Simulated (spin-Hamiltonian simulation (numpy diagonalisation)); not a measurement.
# Angular dependence of the EPR lines of tetrahedral Co²⁺

Each point is a computed resonance of high-spin Co²⁺ in a tetrahedral site at 9.4 GHz for one direction of the field in the zx plane; larger points absorb more strongly. Spin S = 3/2; g = 2.1776; D = 13800 MHz; E = 3060 MHz. Nuclei are left out.

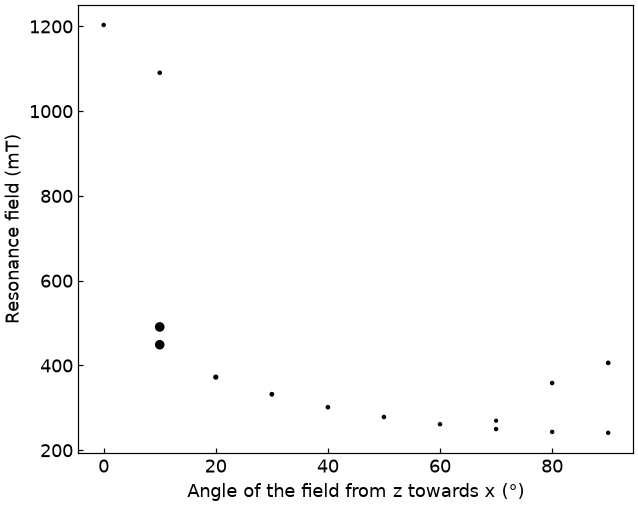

A spin of 3/2 has three allowed transitions in a strong field. With the field along z there is one line, at 1203.2 mT.
